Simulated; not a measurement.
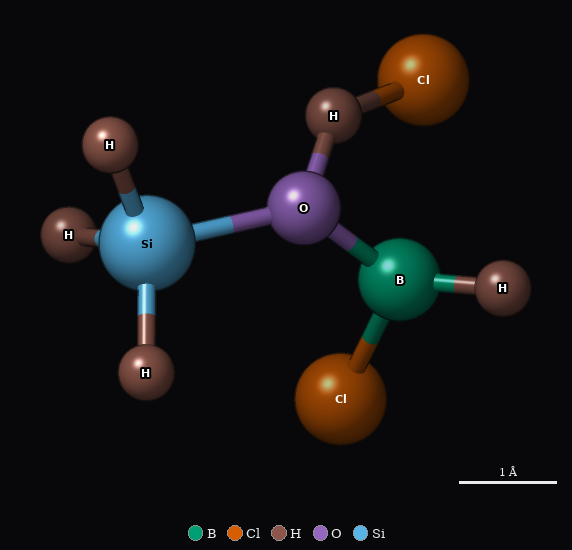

The input geometry (ball-and-stick view, seen at a tilt). Bond lengths as drawn: B–Cl 1.76 Å, B–H 1.17 Å, B–O 1.46 Å, Cl–H 1.59 Å, H–O 1.18 Å, H–Si 1.47 Å and O–Si 1.71 Å.

# Molecular dynamics of BSiH5Cl2O (part 1 of 3)

The run: molecular dynamics of BSiH5Cl2O. Method and program: RKS BHLYP/6-31G*.

It belongs to a series of runs on one base structure; here: dynamics from the highest image of the converged band.

## Input file
```yaml
crystal:
  periodic: [false, false, false]
  atoms:
    - { symbol: B, position_ang: [-0.077904, -0.197199, -0.107083] }
    - { symbol: Cl, position_ang: [-0.129275, -0.037045, 2.241164] }
    - { symbol: H, position_ang: [0.922914, 0.381983, -0.300917] }
    - { symbol: Cl, position_ang: [-1.580056, 0.35531, -0.844399] }
    - { symbol: O, position_ang: [0.009438, -1.62194, 0.196849] }
    - { symbol: Si, position_ang: [-0.886856, -2.954215, -0.401605] }
    - { symbol: H, position_ang: [-0.172627, -4.126329, 0.113865] }
    - { symbol: H, position_ang: [-2.257677, -2.895002, 0.114283] }
    - { symbol: H, position_ang: [-0.837102, -2.874392, -1.86377] }
    - { symbol: H, position_ang: [0.034345, -1.33567, 1.342815] }
basis:
  gaussian: { orbitals: "6-31G*" }
hamiltonian:
  xc: { name: BHLYP }
md:
  timestep: 0.5
  n_steps: 200
  ensemble: nve
  temperature: 300.0
  initial_velocities: maxwell_boltzmann
  seed: 4204
```

Machine: 2 threads of Intel Xeon (Granite Rapids), 32 GiB of memory available, shared host.

Launched with:
```bash
dft run input.yaml --threads 2 --pin off --max-ram 3072MiB --backend cpu --events-out ev --progress --plain --runs-dir out
```

## Log
```
Engine: dft, x86_64-unknown-linux-gnu
Functional definition: BHLYP
  parameter a = 0.5
  exchange = (1 - a)*b88_x + a*exact_x
  correlation = lyp_c
1021 factors; integrals over basis functions are off by at most 7.0e-4 eV
mean field evaluation 1: about -35724.8304 eV, gradient 3.3e1 eV
mean field evaluation 2: about -35724.9656 eV, gradient 3.4e1 eV
mean field evaluation 4: about -35726.8328 eV, gradient 1.4e0 eV
mean field evaluation 8: about -35726.8954 eV, gradient 1.3e-2 eV
mean field -35726.89544845 eV, -1312.9391911712 hartree, gradient 4.3e-5 eV, S^2 0.000000; 0 other end points of the search recorded, 0 dependent functions left out
the calculation of the forces begins
reference -35726.89563326 eV, -1312.9391979626 hartree; 33, 33 occupied and 64, 64 virtual orbitals, 1021 factors
md step     0: t =     0.00 fs  T =   300.0 K  F+E_penalty+E_count = -35726.89544845 eV  E_kin = 0.310224 eV  conserved = -35726.58522446 eV  (25 SCF iters)
these checks for a lower state are left out or cut short: starts, cluster_reference, orbital_swaps, neighbouring_geometries, increment
1021 factors; integrals over basis functions are off by at most 7.1e-4 eV
mean field evaluation 16: about -35726.8291 eV, gradient 7.8e-1 eV
mean field -35726.88921985 eV, -1312.9389622743 hartree, gradient 2.7e-5 eV, S^2 0.000000; 0 other end points of the search recorded, 0 dependent functions left out
the calculation of the forces begins
reference -35726.88940466 eV, -1312.9389690657 hartree; 33, 33 occupied and 64, 64 virtual orbitals, 1021 factors
md step     1: t =     0.50 fs  T =   294.0 K  F+E_penalty+E_count = -35726.88921985 eV  E_kin = 0.304057 eV  conserved = -35726.58516310 eV  (25 SCF iters)
[... from here on the SCF iterations and repeated set-up lines of each step are left out, up to the last step ...]
md step     2: t =     1.00 fs  T =   277.3 K  F+E_penalty+E_count = -35726.87171252 eV  E_kin = 0.286791 eV  conserved = -35726.58492154 eV  (25 SCF iters)
md step     3: t =     1.50 fs  T =   253.6 K  F+E_penalty+E_count = -35726.84683102 eV  E_kin = 0.262279 eV  conserved = -35726.58455216 eV  (25 SCF iters)
md step     4: t =     2.00 fs  T =   228.5 K  F+E_penalty+E_count = -35726.82042158 eV  E_kin = 0.236259 eV  conserved = -35726.58416265 eV  (25 SCF iters)
md step     5: t =     2.50 fs  T =   207.6 K  F+E_penalty+E_count = -35726.79858885 eV  E_kin = 0.214708 eV  conserved = -35726.58388100 eV  (25 SCF iters)
md step     6: t =     3.00 fs  T =   195.3 K  F+E_penalty+E_count = -35726.78573981 eV  E_kin = 0.201944 eV  conserved = -35726.58379573 eV  (25 SCF iters)
md step     7: t =     3.50 fs  T =   192.8 K  F+E_penalty+E_count = -35726.78324011 eV  E_kin = 0.199330 eV  conserved = -35726.58391008 eV  (25 SCF iters)
md step     8: t =     4.00 fs  T =   198.4 K  F+E_penalty+E_count = -35726.78935020 eV  E_kin = 0.205204 eV  conserved = -35726.58414630 eV  (25 SCF iters)
md step     9: t =     4.50 fs  T =   208.9 K  F+E_penalty+E_count = -35726.80038884 eV  E_kin = 0.215995 eV  conserved = -35726.58439413 eV  (25 SCF iters)
md step    10: t =     5.00 fs  T =   220.3 K  F+E_penalty+E_count = -35726.81240958 eV  E_kin = 0.227841 eV  conserved = -35726.58456812 eV  (31 SCF iters)
md step    11: t =     5.50 fs  T =   230.1 K  F+E_penalty+E_count = -35726.82254613 eV  E_kin = 0.237910 eV  conserved = -35726.58463611 eV  (31 SCF iters)
md step    12: t =     6.00 fs  T =   236.9 K  F+E_penalty+E_count = -35726.82957628 eV  E_kin = 0.244961 eV  conserved = -35726.58461479 eV  (31 SCF iters)
md step    13: t =     6.50 fs  T =   241.0 K  F+E_penalty+E_count = -35726.83374419 eV  E_kin = 0.249198 eV  conserved = -35726.58454604 eV  (31 SCF iters)
md step    14: t =     7.00 fs  T =   243.4 K  F+E_penalty+E_count = -35726.83616351 eV  E_kin = 0.251688 eV  conserved = -35726.58447545 eV  (30 SCF iters)
md step    15: t =     7.50 fs  T =   245.3 K  F+E_penalty+E_count = -35726.83813968 eV  E_kin = 0.253703 eV  conserved = -35726.58443650 eV  (31 SCF iters)
md step    16: t =     8.00 fs  T =   247.8 K  F+E_penalty+E_count = -35726.84066471 eV  E_kin = 0.256225 eV  conserved = -35726.58443959 eV  (30 SCF iters)
md step    17: t =     8.50 fs  T =   251.2 K  F+E_penalty+E_count = -35726.84425254 eV  E_kin = 0.259789 eV  conserved = -35726.58446397 eV  (30 SCF iters)
md step    18: t =     9.00 fs  T =   256.0 K  F+E_penalty+E_count = -35726.84922296 eV  E_kin = 0.264763 eV  conserved = -35726.58445965 eV  (26 SCF iters)
md step    19: t =     9.50 fs  T =   263.1 K  F+E_penalty+E_count = -35726.85639668 eV  E_kin = 0.272028 eV  conserved = -35726.58436893 eV  (31 SCF iters)
md step    20: t =    10.00 fs  T =   274.3 K  F+E_penalty+E_count = -35726.86783873 eV  E_kin = 0.283658 eV  conserved = -35726.58418108 eV  (31 SCF iters)
md step    21: t =    10.50 fs  T =   292.9 K  F+E_penalty+E_count = -35726.88685400 eV  E_kin = 0.302863 eV  conserved = -35726.58399069 eV  (32 SCF iters)
md step    22: t =    11.00 fs  T =   321.5 K  F+E_penalty+E_count = -35726.91647294 eV  E_kin = 0.332493 eV  conserved = -35726.58398026 eV  (32 SCF iters)
md step    23: t =    11.50 fs  T =   360.2 K  F+E_penalty+E_count = -35726.95680174 eV  E_kin = 0.372522 eV  conserved = -35726.58427976 eV  (32 SCF iters)
md step    24: t =    12.00 fs  T =   404.7 K  F+E_penalty+E_count = -35727.00326862 eV  E_kin = 0.418457 eV  conserved = -35726.58481188 eV  (32 SCF iters)
md step    25: t =    12.50 fs  T =   447.3 K  F+E_penalty+E_count = -35727.04787612 eV  E_kin = 0.462567 eV  conserved = -35726.58530950 eV  (32 SCF iters)
md step    26: t =    13.00 fs  T =   481.2 K  F+E_penalty+E_count = -35727.08315210 eV  E_kin = 0.497639 eV  conserved = -35726.58551263 eV  (31 SCF iters)
md step    27: t =    13.50 fs  T =   503.5 K  F+E_penalty+E_count = -35727.10600069 eV  E_kin = 0.520653 eV  conserved = -35726.58534809 eV  (31 SCF iters)
md step    28: t =    14.00 fs  T =   516.3 K  F+E_penalty+E_count = -35727.11885188 eV  E_kin = 0.533908 eV  conserved = -35726.58494393 eV  (32 SCF iters)
md step    29: t =    14.50 fs  T =   525.4 K  F+E_penalty+E_count = -35727.12783188 eV  E_kin = 0.543321 eV  conserved = -35726.58451111 eV  (31 SCF iters)
md step    30: t =    15.00 fs  T =   537.1 K  F+E_penalty+E_count = -35727.13961931 eV  E_kin = 0.555406 eV  conserved = -35726.58421366 eV  (31 SCF iters)
md step    31: t =    15.50 fs  T =   555.8 K  F+E_penalty+E_count = -35727.15889622 eV  E_kin = 0.574783 eV  conserved = -35726.58411368 eV  (31 SCF iters)
md step    32: t =    16.00 fs  T =   583.2 K  F+E_penalty+E_count = -35727.18728696 eV  E_kin = 0.603093 eV  conserved = -35726.58419365 eV  (31 SCF iters)
md step    33: t =    16.50 fs  T =   618.0 K  F+E_penalty+E_count = -35727.22352359 eV  E_kin = 0.639112 eV  conserved = -35726.58441165 eV  (31 SCF iters)
md step    34: t =    17.00 fs  T =   657.0 K  F+E_penalty+E_count = -35727.26407473 eV  E_kin = 0.679342 eV  conserved = -35726.58473319 eV  (31 SCF iters)
md step    35: t =    17.50 fs  T =   695.0 K  F+E_penalty+E_count = -35727.30378368 eV  E_kin = 0.718669 eV  conserved = -35726.58511490 eV  (26 SCF iters)
md step    36: t =    18.00 fs  T =   726.5 K  F+E_penalty+E_count = -35727.33673444 eV  E_kin = 0.751279 eV  conserved = -35726.58545557 eV  (30 SCF iters)
md step    37: t =    18.50 fs  T =   747.0 K  F+E_penalty+E_count = -35727.35798093 eV  E_kin = 0.772406 eV  conserved = -35726.58557465 eV  (30 SCF iters)
md step    38: t =    19.00 fs  T =   755.3 K  F+E_penalty+E_count = -35727.36633989 eV  E_kin = 0.781054 eV  conserved = -35726.58528572 eV  (30 SCF iters)
md step    39: t =    19.50 fs  T =   756.6 K  F+E_penalty+E_count = -35727.36697166 eV  E_kin = 0.782372 eV  conserved = -35726.58459961 eV  (29 SCF iters)
md step    40: t =    20.00 fs  T =   761.0 K  F+E_penalty+E_count = -35727.37080416 eV  E_kin = 0.786917 eV  conserved = -35726.58388682 eV  (30 SCF iters)
md step    41: t =    20.50 fs  T =   778.5 K  F+E_penalty+E_count = -35727.38876136 eV  E_kin = 0.805069 eV  conserved = -35726.58369274 eV  (31 SCF iters)
md step    42: t =    21.00 fs  T =   811.9 K  F+E_penalty+E_count = -35727.42377664 eV  E_kin = 0.839546 eV  conserved = -35726.58423086 eV  (30 SCF iters)
md step    43: t =    21.50 fs  T =   853.5 K  F+E_penalty+E_count = -35727.46776427 eV  E_kin = 0.882624 eV  conserved = -35726.58513993 eV  (30 SCF iters)
md step    44: t =    22.00 fs  T =   890.7 K  F+E_penalty+E_count = -35727.50686308 eV  E_kin = 0.921017 eV  conserved = -35726.58584572 eV  (30 SCF iters)
md step    45: t =    22.50 fs  T =   912.8 K  F+E_penalty+E_count = -35727.52996882 eV  E_kin = 0.943930 eV  conserved = -35726.58603864 eV  (30 SCF iters)
md step    46: t =    23.00 fs  T =   916.7 K  F+E_penalty+E_count = -35727.53366746 eV  E_kin = 0.947893 eV  conserved = -35726.58577426 eV  (30 SCF iters)
md step    47: t =    23.50 fs  T =   905.6 K  F+E_penalty+E_count = -35727.52178419 eV  E_kin = 0.936508 eV  conserved = -35726.58527581 eV  (30 SCF iters)
md step    48: t =    24.00 fs  T =   887.1 K  F+E_penalty+E_count = -35727.50211710 eV  E_kin = 0.917364 eV  conserved = -35726.58475360 eV  (30 SCF iters)
md step    49: t =    24.50 fs  T =   869.1 K  F+E_penalty+E_count = -35727.48308375 eV  E_kin = 0.898734 eV  conserved = -35726.58434937 eV  (31 SCF iters)
md step    50: t =    25.00 fs  T =   857.9 K  F+E_penalty+E_count = -35727.47132228 eV  E_kin = 0.887167 eV  conserved = -35726.58415576 eV  (30 SCF iters)
md step    51: t =    25.50 fs  T =   856.7 K  F+E_penalty+E_count = -35727.47009743 eV  E_kin = 0.885861 eV  conserved = -35726.58423684 eV  (31 SCF iters)
md step    52: t =    26.00 fs  T =   864.2 K  F+E_penalty+E_count = -35727.47823450 eV  E_kin = 0.893612 eV  conserved = -35726.58462240 eV  (30 SCF iters)
md step    53: t =    26.50 fs  T =   874.7 K  F+E_penalty+E_count = -35727.48980239 eV  E_kin = 0.904560 eV  conserved = -35726.58524254 eV  (26 SCF iters)
md step    54: t =    27.00 fs  T =   879.6 K  F+E_penalty+E_count = -35727.49542251 eV  E_kin = 0.909553 eV  conserved = -35726.58586987 eV  (30 SCF iters)
md step    55: t =    27.50 fs  T =   870.1 K  F+E_penalty+E_count = -35727.48591987 eV  E_kin = 0.899763 eV  conserved = -35726.58615643 eV  (30 SCF iters)
md step    56: t =    28.00 fs  T =   842.9 K  F+E_penalty+E_count = -35727.45751858 eV  E_kin = 0.871664 eV  conserved = -35726.58585460 eV  (30 SCF iters)
md step    57: t =    28.50 fs  T =   802.8 K  F+E_penalty+E_count = -35727.41524246 eV  E_kin = 0.830131 eV  conserved = -35726.58511135 eV  (30 SCF iters)
md step    58: t =    29.00 fs  T =   760.0 K  F+E_penalty+E_count = -35727.37038959 eV  E_kin = 0.785897 eV  conserved = -35726.58449288 eV  (30 SCF iters)
md step    59: t =    29.50 fs  T =   723.1 K  F+E_penalty+E_count = -35727.33220176 eV  E_kin = 0.747713 eV  conserved = -35726.58448892 eV  (30 SCF iters)
md step    60: t =    30.00 fs  T =   692.3 K  F+E_penalty+E_count = -35727.30086931 eV  E_kin = 0.715877 eV  conserved = -35726.58499265 eV  (30 SCF iters)
md step    61: t =    30.50 fs  T =   661.0 K  F+E_penalty+E_count = -35727.26902377 eV  E_kin = 0.683572 eV  conserved = -35726.58545199 eV  (30 SCF iters)
md step    62: t =    31.00 fs  T =   623.0 K  F+E_penalty+E_count = -35727.22969913 eV  E_kin = 0.644245 eV  conserved = -35726.58545413 eV  (31 SCF iters)
md step    63: t =    31.50 fs  T =   577.9 K  F+E_penalty+E_count = -35727.18260952 eV  E_kin = 0.597607 eV  conserved = -35726.58500280 eV  (31 SCF iters)
md step    64: t =    32.00 fs  T =   531.9 K  F+E_penalty+E_count = -35727.13443700 eV  E_kin = 0.550076 eV  conserved = -35726.58436150 eV  (31 SCF iters)
md step    65: t =    32.50 fs  T =   494.4 K  F+E_penalty+E_count = -35727.09503039 eV  E_kin = 0.511222 eV  conserved = -35726.58380848 eV  (32 SCF iters)
md step    66: t =    33.00 fs  T =   473.4 K  F+E_penalty+E_count = -35727.07307825 eV  E_kin = 0.489556 eV  conserved = -35726.58352187 eV  (25 SCF iters)
md step    67: t =    33.50 fs  T =   473.5 K  F+E_penalty+E_count = -35727.07317049 eV  E_kin = 0.489595 eV  conserved = -35726.58357508 eV  (25 SCF iters)
md step    68: t =    34.00 fs  T =   493.7 K  F+E_penalty+E_count = -35727.09450615 eV  E_kin = 0.510542 eV  conserved = -35726.58396388 eV  (25 SCF iters)
md step    69: t =    34.50 fs  T =   528.3 K  F+E_penalty+E_count = -35727.13094219 eV  E_kin = 0.546328 eV  conserved = -35726.58461379 eV  (32 SCF iters)
md step    70: t =    35.00 fs  T =   567.6 K  F+E_penalty+E_count = -35727.17226191 eV  E_kin = 0.586897 eV  conserved = -35726.58536517 eV  (31 SCF iters)
md step    71: t =    35.50 fs  T =   600.4 K  F+E_penalty+E_count = -35727.20684847 eV  E_kin = 0.620894 eV  conserved = -35726.58595497 eV  (26 SCF iters)
md step    72: t =    36.00 fs  T =   618.7 K  F+E_penalty+E_count = -35727.22588971 eV  E_kin = 0.639828 eV  conserved = -35726.58606217 eV  (31 SCF iters)
md step    73: t =    36.50 fs  T =   621.6 K  F+E_penalty+E_count = -35727.22823697 eV  E_kin = 0.642752 eV  conserved = -35726.58548506 eV  (31 SCF iters)
md step    74: t =    37.00 fs  T =   617.7 K  F+E_penalty+E_count = -35727.22312307 eV  E_kin = 0.638712 eV  conserved = -35726.58441119 eV  (31 SCF iters)
md step    75: t =    37.50 fs  T =   622.3 K  F+E_penalty+E_count = -35727.22694402 eV  E_kin = 0.643464 eV  conserved = -35726.58348022 eV  (30 SCF iters)
md step    76: t =    38.00 fs  T =   648.2 K  F+E_penalty+E_count = -35727.25365446 eV  E_kin = 0.670308 eV  conserved = -35726.58334682 eV  (30 SCF iters)
md step    77: t =    38.50 fs  T =   697.4 K  F+E_penalty+E_count = -35727.30527836 eV  E_kin = 0.721205 eV  conserved = -35726.58407343 eV  (31 SCF iters)
md step    78: t =    39.00 fs  T =   759.9 K  F+E_penalty+E_count = -35727.37093507 eV  E_kin = 0.785821 eV  conserved = -35726.58511391 eV  (31 SCF iters)
md step    79: t =    39.50 fs  T =   820.8 K  F+E_penalty+E_count = -35727.43467547 eV  E_kin = 0.848803 eV  conserved = -35726.58587276 eV  (31 SCF iters)
md step    80: t =    40.00 fs  T =   868.7 K  F+E_penalty+E_count = -35727.48440729 eV  E_kin = 0.898291 eV  conserved = -35726.58611624 eV  (31 SCF iters)
md step    81: t =    40.50 fs  T =   899.2 K  F+E_penalty+E_count = -35727.51578022 eV  E_kin = 0.929842 eV  conserved = -35726.58593857 eV  (31 SCF iters)
md step    82: t =    41.00 fs  T =   914.4 K  F+E_penalty+E_count = -35727.53107862 eV  E_kin = 0.945528 eV  conserved = -35726.58555111 eV  (31 SCF iters)
md step    83: t =    41.50 fs  T =   919.6 K  F+E_penalty+E_count = -35727.53606020 eV  E_kin = 0.950916 eV  conserved = -35726.58514411 eV  (31 SCF iters)
md step    84: t =    42.00 fs  T =   920.7 K  F+E_penalty+E_count = -35727.53691288 eV  E_kin = 0.952061 eV  conserved = -35726.58485182 eV  (31 SCF iters)
md step    85: t =    42.50 fs  T =   921.9 K  F+E_penalty+E_count = -35727.53804836 eV  E_kin = 0.953294 eV  conserved = -35726.58475471 eV  (31 SCF iters)
md step    86: t =    43.00 fs  T =   924.4 K  F+E_penalty+E_count = -35727.54079213 eV  E_kin = 0.955914 eV  conserved = -35726.58487860 eV  (30 SCF iters)
md step    87: t =    43.50 fs  T =   926.3 K  F+E_penalty+E_count = -35727.54303784 eV  E_kin = 0.957866 eV  conserved = -35726.58517168 eV  (31 SCF iters)
md step    88: t =    44.00 fs  T =   923.3 K  F+E_penalty+E_count = -35727.54019495 eV  E_kin = 0.954721 eV  conserved = -35726.58547347 eV  (26 SCF iters)
md step    89: t =    44.50 fs  T =   911.2 K  F+E_penalty+E_count = -35727.52779233 eV  E_kin = 0.942258 eV  conserved = -35726.58553411 eV  (30 SCF iters)
md step    90: t =    45.00 fs  T =   889.8 K  F+E_penalty+E_count = -35727.50530611 eV  E_kin = 0.920159 eV  conserved = -35726.58514690 eV  (29 SCF iters)
md step    91: t =    45.50 fs  T =   865.1 K  F+E_penalty+E_count = -35727.47899040 eV  E_kin = 0.894584 eV  conserved = -35726.58440611 eV  (31 SCF iters)
md step    92: t =    46.00 fs  T =   847.3 K  F+E_penalty+E_count = -35727.46005060 eV  E_kin = 0.876224 eV  conserved = -35726.58382661 eV  (29 SCF iters)
md step    93: t =    46.50 fs  T =   844.2 K  F+E_penalty+E_count = -35727.45694814 eV  E_kin = 0.872980 eV  conserved = -35726.58396830 eV  (30 SCF iters)
md step    94: t =    47.00 fs  T =   853.5 K  F+E_penalty+E_count = -35727.46738870 eV  E_kin = 0.882549 eV  conserved = -35726.58483996 eV  (30 SCF iters)
md step    95: t =    47.50 fs  T =   863.0 K  F+E_penalty+E_count = -35727.47829536 eV  E_kin = 0.892456 eV  conserved = -35726.58583891 eV  (29 SCF iters)
md step    96: t =    48.00 fs  T =   858.9 K  F+E_penalty+E_count = -35727.47453498 eV  E_kin = 0.888201 eV  conserved = -35726.58633436 eV  (30 SCF iters)
md step    97: t =    48.50 fs  T =   833.8 K  F+E_penalty+E_count = -35727.44833719 eV  E_kin = 0.862205 eV  conserved = -35726.58613259 eV  (29 SCF iters)
md step    98: t =    49.00 fs  T =   790.2 K  F+E_penalty+E_count = -35727.40252913 eV  E_kin = 0.817084 eV  conserved = -35726.58544486 eV  (29 SCF iters)
md step    99: t =    49.50 fs  T =   737.8 K  F+E_penalty+E_count = -35727.34760845 eV  E_kin = 0.762981 eV  conserved = -35726.58462714 eV  (31 SCF iters)
md step   100: t =    50.00 fs  T =   688.9 K  F+E_penalty+E_count = -35727.29631643 eV  E_kin = 0.712328 eV  conserved = -35726.58398835 eV  (31 SCF iters)
md step   101: t =    50.50 fs  T =   652.8 K  F+E_penalty+E_count = -35727.25872951 eV  E_kin = 0.675016 eV  conserved = -35726.58371349 eV  (25 SCF iters)
md step   102: t =    51.00 fs  T =   633.8 K  F+E_penalty+E_count = -35727.23922141 eV  E_kin = 0.655367 eV  conserved = -35726.58385436 eV  (26 SCF iters)
md step   103: t =    51.50 fs  T =   629.8 K  F+E_penalty+E_count = -35727.23556316 eV  E_kin = 0.651216 eV  conserved = -35726.58434699 eV  (32 SCF iters)
md step   104: t =    52.00 fs  T =   633.3 K  F+E_penalty+E_count = -35727.23993608 eV  E_kin = 0.654903 eV  conserved = -35726.58503344 eV  (32 SCF iters)
```

The BHLYP/6-31G* dynamics run behind this (10 atoms in its input) needed 5.7 min (wall time) on 2 threads of Intel Xeon 6975P-C (Granite Rapids). The machine was shared, so the time is rough. The program was a development build.
